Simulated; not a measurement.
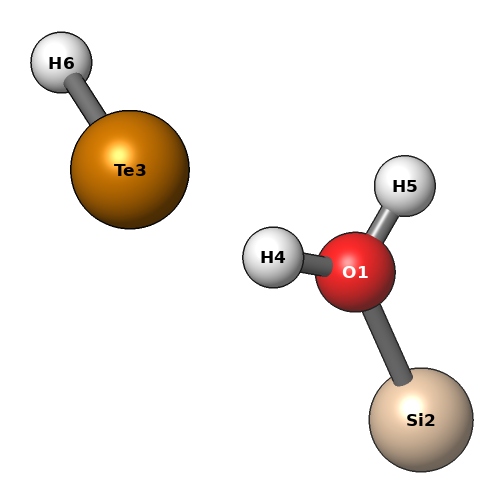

The species has charge −1 and is a spin singlet. The geometry was computed by an optimisation with PBE0-D4/def2-TZVPD. No frequency run is at hand to confirm it as a minimum.

Give the bond lengths.

```csv
bond,length (Å)
O1–Si2,1.840
O1–H4,1.062
O1–H5,0.961
Te3–H6,1.663
```

Run time: the PBE0-D4/def2-TZVPD run behind this (6 atoms in its input) needed 58 s (wall time) on 2 threads of Arm Neoverse V1. The host was shared, and the program was a development build.
